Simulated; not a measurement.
# AlN2H7O: nudged elastic band (part 2 of 2)

Continued. System: AlN2H7O. Method: RKS B3LYP-D4/6-31G*. It belongs to a series of runs on one base structure; here: band between the two ends.

Geometry of the input (Å):
```
Al -0.1698  -0.0443  0.1233
H  -0.1847  -1.0302  1.3776
N  1.4992  0.4062  -0.5834
H  2.2823  -0.2034  -0.3630
H  1.5749  0.6416  -1.5698
N  -1.5703  -0.0357  -0.9972
H  -2.5091  -0.2940  -0.7198
H  -1.5971  0.4318  -1.8948
O  0.0841  1.7450  1.0922
H  0.9802  1.7243  0.6287
H  0.2423  1.6266  2.0438
```

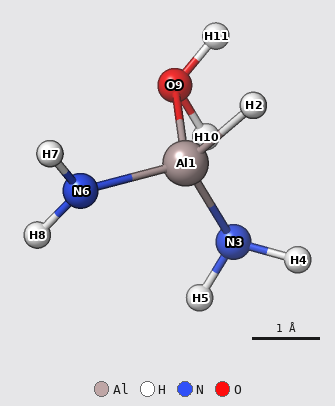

Fig. 1: The input geometry (ball-and-stick view, seen at a tilt; atoms are numbered from 1 in the order of the input). Sticks mark near contacts.

The program's output, continued:
```
NEB iter  42: max|band force component| = 7.052e-1 eV/Å  barrier→ = 0.8401 eV  barrier← = 1.2357 eV  CI = image 4  Δτ_max = 0.0503 Å  (138 SCF iters)
NEB iter  43: max|band force component| = 5.788e-1 eV/Å  barrier→ = 0.8401 eV  barrier← = 1.2357 eV  CI = image 4  Δτ_max = 0.0471 Å  (132 SCF iters)
NEB iter  44: max|band force component| = 8.081e-2 eV/Å  barrier→ = 0.8401 eV  barrier← = 1.2357 eV  CI = image 4  Δτ_max = 0.0185 Å  (129 SCF iters)
the calculation of the forces begins
reference -11740.46336733 eV, -431.4540707776 hartree; 21, 21 occupied and 57, 57 virtual orbitals, 865 factors
865 factors; integrals over basis functions are off by at most 5.7e-4 eV
mean field -11739.32351791 eV, -431.4121820837 hartree, gradient 2.7e-5 eV, S^2 0.000000; 1 other end points of the search recorded, 0 dependent functions left out
the calculation of the forces begins
reference -11739.32377310 eV, -431.4121914619 hartree; 21, 21 occupied and 57, 57 virtual orbitals, 865 factors
NEB iter  45: max|band force component| = 4.515e-2 eV/Å  barrier→ = 0.8401 eV  barrier← = 1.2357 eV  CI = image 4  Δτ_max = 0.0000 Å  (303 SCF iters)
```

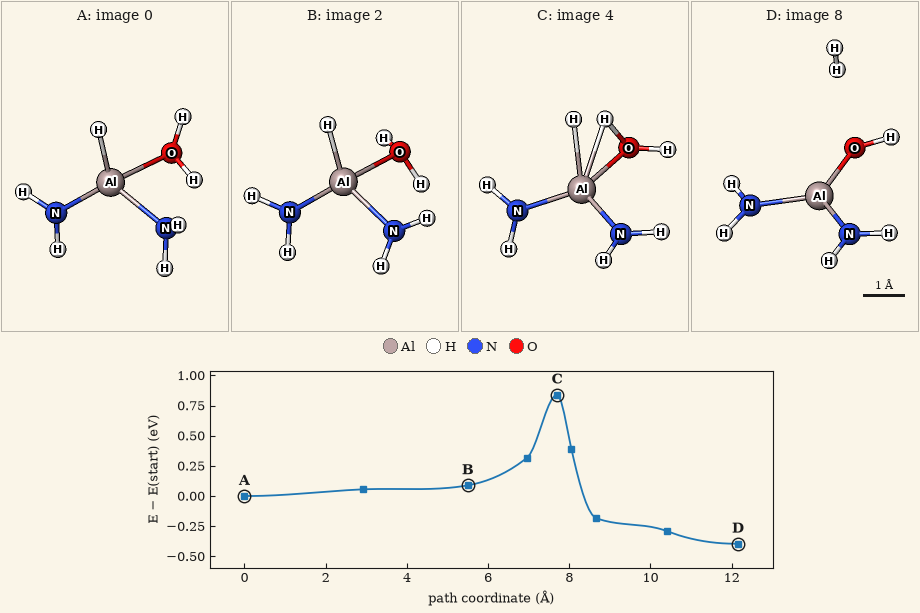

Fig. 2: Images of the last band (counted from 0; ball-and-stick, seen at a tilt) above the energy along the path; the line is a cubic interpolation that uses the forces. The highest image is number 4, 0.840 eV above the start and 1.236 eV above the end (the climbing image); the end lies 0.396 eV below the start. The path is 12.15 Å long. The band converged in 45 iterations.

```
Total energy: -11739.60310363 eV, -431.4224566697 hartree
Atom 0 at    -0.027028     0.345041    -0.074005 Å, force     0.000005     0.000003     0.000003 eV/Å
Atom 1 at    -0.222983    -0.237419     1.618509 Å, force    -0.000001    -0.000000     0.000002 eV/Å
Atom 2 at     1.559692     0.193578    -0.881776 Å, force    -0.000003     0.000001     0.000002 eV/Å
Atom 3 at     1.765135    -0.552650    -1.534436 Å, force     0.000001    -0.000002     0.000001 eV/Å
Atom 4 at     2.416673     0.667035    -0.627230 Å, force    -0.000002     0.000004    -0.000003 eV/Å
Atom 5 at    -1.521542    -0.107834    -0.927823 Å, force    -0.000001     0.000002     0.000007 eV/Å
Atom 6 at    -2.378145    -0.388874    -0.469219 Å, force    -0.000002     0.000001    -0.000003 eV/Å
Atom 7 at    -1.679518     0.030432    -1.917570 Å, force     0.000001    -0.000003    -0.000003 eV/Å
Atom 8 at    -0.012824     1.865066     1.052288 Å, force     0.000002     0.000004    -0.000008 eV/Å
Atom 9 at     0.835507     2.317686     1.196976 Å, force    -0.000001    -0.000002     0.000002 eV/Å
Atom 10 at    -0.102767     0.835937     1.701984 Å, force    -0.000000    -0.000007     0.000001 eV/Å
Dipole moment:     0.313775     0.147329     0.000641 e Å
this run last wrote the band of iteration 45 to [file]
```

The last band as extended XYZ (Å, eV, eV/Å):
```
11
Properties=species:S:1:pos:R:3:forces:R:3 image=0 energy=-11740.44298
Al   -0.1698   -0.0443    0.1233    0.0001   0.0011   0.0060
H    -0.1847   -1.0302    1.3776   -0.0018  -0.0009  -0.0019
N     1.4992    0.4062   -0.5834   -0.0023   0.0090  -0.0098
H     2.2823   -0.2034   -0.3630    0.0016  -0.0068   0.0035
H     1.5749    0.6416   -1.5698    0.0029  -0.0008   0.0032
N    -1.5703   -0.0357   -0.9972    0.0060   0.0032  -0.0058
H    -2.5091   -0.2940   -0.7198    0.0029   0.0008   0.0004
H    -1.5971    0.4318   -1.8948   -0.0069  -0.0038   0.0045
O     0.0841    1.7450    1.0922    0.0060  -0.0018   0.0017
H     0.9802    1.7243    0.6287   -0.0065  -0.0015  -0.0015
H     0.2423    1.6266    2.0438   -0.0020   0.0014  -0.0004
11
Properties=species:S:1:pos:R:3:forces:R:3 image=1 energy=-11740.38802
Al    0.2371   -0.0753    0.1076   -0.0024  -0.0100  -0.0075
H     0.1659   -1.1303    1.3040    0.0087   0.0007  -0.0019
N     1.6968   -0.0236   -0.9403    0.0114   0.0020  -0.0142
H     2.1634   -0.8464   -1.2991    0.0179  -0.0218   0.0209
H     2.0333    0.7979   -1.4264   -0.0174   0.0042  -0.0278
N    -1.4634    0.4292   -0.4825    0.0095   0.0048   0.0158
H    -2.2438   -0.1577   -0.1976    0.0118   0.0201   0.0062
H    -1.6068    0.6711   -1.4596    0.0018   0.0081   0.0079
O     0.1922    1.7535    0.9547   -0.0107   0.0057  -0.0232
H     0.2277    1.7889    1.9237   -0.0242  -0.0175   0.0416
H    -0.7702    1.7607    0.6533   -0.0063   0.0038  -0.0179
11
Properties=species:S:1:pos:R:3:forces:R:3 image=2 energy=-11740.35465
Al    0.0072   -0.1247    0.1743    0.0267  -0.0123   0.0495
H    -0.1578   -1.0965    1.4264    0.0151  -0.0843  -0.0105
N     1.5321    0.2513   -0.7674    0.0465  -0.0098  -0.0112
H     1.6332   -0.1294   -1.7039   -0.0211   0.0655   0.0057
H     2.4429    0.1881   -0.3208   -0.0272  -0.0443   0.0171
N    -1.5064    0.1200   -0.7845    0.0099   0.0286   0.0339
H    -2.3525   -0.4000   -0.5831    0.0155  -0.0057  -0.0054
H    -1.5312    0.4398   -1.7461    0.0028   0.0355   0.0352
O     0.3197    1.5704    1.2664    0.0344  -0.0359   0.0005
H     0.7485    2.1581    0.6152   -0.0225  -0.0303  -0.0665
H    -0.5035    1.9909    1.5614   -0.0799   0.0929  -0.0483
11
Properties=species:S:1:pos:R:3:forces:R:3 image=3 energy=-11740.12463
Al   -0.0445    0.0921    0.0183   -0.0089  -0.1268   0.0466
H    -0.2092   -0.5379    1.5124    0.0082  -0.1521  -0.0534
N     1.5192    0.2227   -0.8851   -0.0192   0.0192  -0.0008
H     1.7334   -0.4599   -1.6040   -0.0142   0.0500  -0.0355
H     2.3949    0.5788   -0.5207   -0.0112  -0.0394   0.0531
N    -1.5337   -0.1123   -0.9508   -0.0042  -0.0049  -0.0128
H    -2.3966   -0.4538   -0.5471   -0.0074  -0.0375  -0.0388
H    -1.6679    0.1259   -1.9243    0.0061   0.0448  -0.0035
O     0.0145    1.8494    1.0679    0.0110  -0.0087   0.0082
H     0.8611    2.3285    1.0703    0.0089   0.0067  -0.0630
H    -0.0390    1.3345    1.9008    0.0308   0.2486   0.1000
11
Properties=species:S:1:pos:R:3:forces:R:3 image=4 energy=-11739.60285
Al   -0.0270    0.3450   -0.0740    0.0000   0.0000   0.0000
H    -0.2230   -0.2374    1.6185    0.0000   0.0000   0.0000
N     1.5597    0.1936   -0.8818    0.0000   0.0000   0.0000
H     1.7651   -0.5526   -1.5344    0.0000   0.0000   0.0000
H     2.4167    0.6670   -0.6272    0.0000   0.0000   0.0000
N    -1.5215   -0.1078   -0.9278    0.0000   0.0000   0.0000
H    -2.3781   -0.3889   -0.4692    0.0000   0.0000   0.0000
H    -1.6795    0.0304   -1.9176    0.0000   0.0000   0.0000
O    -0.0128    1.8651    1.0523    0.0000   0.0000   0.0000
H     0.8355    2.3177    1.1970    0.0000   0.0000   0.0000
H    -0.1028    0.8359    1.7020    0.0000   0.0000   0.0000
11
Properties=species:S:1:pos:R:3:forces:R:3 image=5 energy=-11740.04957
Al   -0.0200    0.5048   -0.1287    0.0340   0.7902  -0.2682
H    -0.2096   -0.2496    1.6926   -0.0348   0.0453   0.3937
N     1.5573    0.1922   -0.8921    0.0313  -0.0694   0.0486
H     1.7466   -0.5418   -1.5615   -0.0177  -0.0510   0.0222
H     2.4132    0.6791   -0.6593    0.0163   0.0054  -0.0400
N    -1.5152   -0.1021   -0.8979    0.0733  -0.0095   0.0929
H    -2.3745   -0.3759   -0.4399    0.0323   0.0618   0.0593
H    -1.6889    0.0397   -1.8873    0.0530  -0.0511   0.0767
O    -0.0007    1.9298    0.9618    0.0082   0.3899  -0.5363
H     0.8530    2.3250    1.1862    0.0303   0.1075  -0.1225
H    -0.1290    0.5669    1.7637   -0.2263  -1.2192   0.2736
11
Properties=species:S:1:pos:R:3:forces:R:3 image=6 energy=-11740.62565
Al    0.0027    0.7232   -0.2839    0.0174   0.1592  -0.1152
H    -0.2054   -0.4746    1.8737   -0.0258  -0.1463   0.1357
N     1.5700    0.2253   -0.9596    0.0224   0.0146  -0.0230
H     1.7086   -0.5660   -1.5741   -0.0044  -0.0342   0.0275
H     2.4460    0.7037   -0.7971    0.0338   0.0100  -0.0655
N    -1.4931   -0.0528   -0.8722    0.0287   0.0291  -0.0009
H    -2.3333   -0.2222   -0.3343    0.0349   0.1108   0.0467
H    -1.7221   -0.0489   -1.8587    0.0041  -0.0816  -0.0032
O    -0.0077    2.0557    0.8216   -0.0208   0.1028  -0.1182
H     0.8390    2.3529    1.1803   -0.0291   0.0327  -0.0104
H    -0.1725    0.2715    1.9419   -0.0612  -0.1971   0.1266
11
Properties=species:S:1:pos:R:3:forces:R:3 image=7 energy=-11740.73466
Al    0.0248    0.7767   -0.4389    0.0027   0.0067  -0.0172
H    -0.1627   -0.4983    2.2976    0.0022  -0.0085   0.0457
N     1.5893    0.1031   -0.9501    0.0040  -0.0102   0.0031
H     1.6796   -0.5913   -1.6805    0.0002   0.0027  -0.0123
H     2.5028    0.4002   -0.6340    0.0076  -0.0307   0.0237
N    -1.5002    0.0676   -1.0286    0.0010   0.0147  -0.0222
H    -1.7640   -0.9000   -0.9028    0.0664  -0.0794  -0.0715
H    -2.3324    0.6198   -1.1830   -0.0666   0.0803   0.0730
O    -0.0328    2.1561    0.5896   -0.0059   0.0090  -0.0222
H     0.7856    2.5927    0.8554   -0.0100   0.0248  -0.0305
H    -0.1577    0.2416    2.2130   -0.0018  -0.0094   0.0303
11
Properties=species:S:1:pos:R:3:forces:R:3 image=8 energy=-11740.83852
Al    0.0016    0.6988   -0.5673    0.0041  -0.0020   0.0033
H     0.0463   -0.0192    3.1916   -0.0019   0.0094  -0.0066
N     1.5623    0.0696   -1.1478    0.0087   0.0005   0.0012
H     1.6614   -0.6979   -1.7997    0.0009  -0.0030  -0.0009
H     2.4738    0.4206   -0.8857   -0.0036   0.0000  -0.0034
N    -1.5386    0.0897   -1.2037   -0.0080   0.0006  -0.0008
H    -1.6526   -0.5967   -1.9372    0.0055   0.0134   0.0108
H    -2.4393    0.4088   -0.8720    0.0003  -0.0063  -0.0048
O    -0.0996    1.9200    0.6386   -0.0129   0.0036  -0.0027
H     0.6833    2.2337    1.1046    0.0056  -0.0043  -0.0049
H    -0.0663    0.4406    2.6163    0.0013  -0.0120   0.0087
```

Key numbers:

| quantity | value |
| --- | --- |
| outcome | converged |
| highest image above the start | 0.840 eV |
| highest image above the end | 1.236 eV |
| wall time | 15 min |
| peak memory | 0.15 GiB |

Remarks:

Whether the highest image is a saddle point, and of what order, was not checked.

Hardware used: one thread of Arm Neoverse V2. The host was shared, and the program was a development build.
